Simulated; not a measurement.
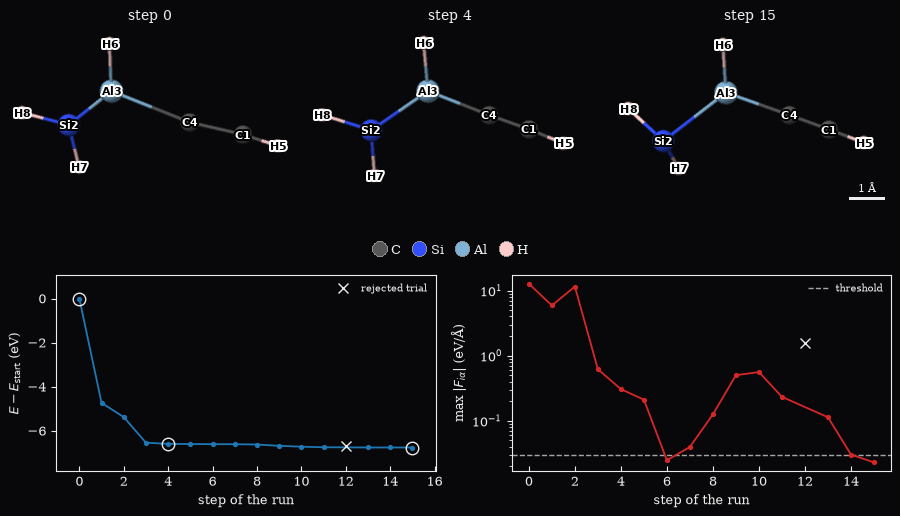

Frames of a relaxation of C₂H₄AlSi (charge −1), marked on the history of the run. The picture is a ball-and-stick view, seen at a tilt.



Theory: RKS PBE-D4/def2-SVPD. Settings: force threshold 0.03 eV/Å; at most 250 steps.

Q: What happens along the run?

A: The atom that moves furthest after the best rigid fit is Si2 (0.60 Å). Largest moves by element: Si 0.60 Å, C 0.43 Å, H 0.43 Å, Al 0.43 Å. Among the contacts that change: Si2–Al3 1.822 → 2.377 Å, Al3–C4 2.464 → 1.977 Å, C1–C4 1.614 → 1.239 Å, Si2–H7 1.420 → 1.536 Å. Among the angles between lasting bonds that change: Al3–Si2–H8 124.4° → 103.9°, Al3–Si2–H7 122.9° → 105.6°, H7–Si2–H8 112.7° → 100.7°. Over 14 accepted moves (15 points after the start) the energy falls by 6.757 eV. The largest force component goes from 13 to 0.023 eV/Å. The line search rejected the trial step at point 12 of the run, counted from 0. The forces were under the threshold at step 6 (counted from 0), but the run went on from there. The run took 34 s on 2 threads of Arm Neoverse V1, on a shared host. From step 0 to 4: Al3 moves most (0.50 Å), energy −6.594 eV. From step 4 to 15: Si2 moves most (0.57 Å), energy −0.164 eV.
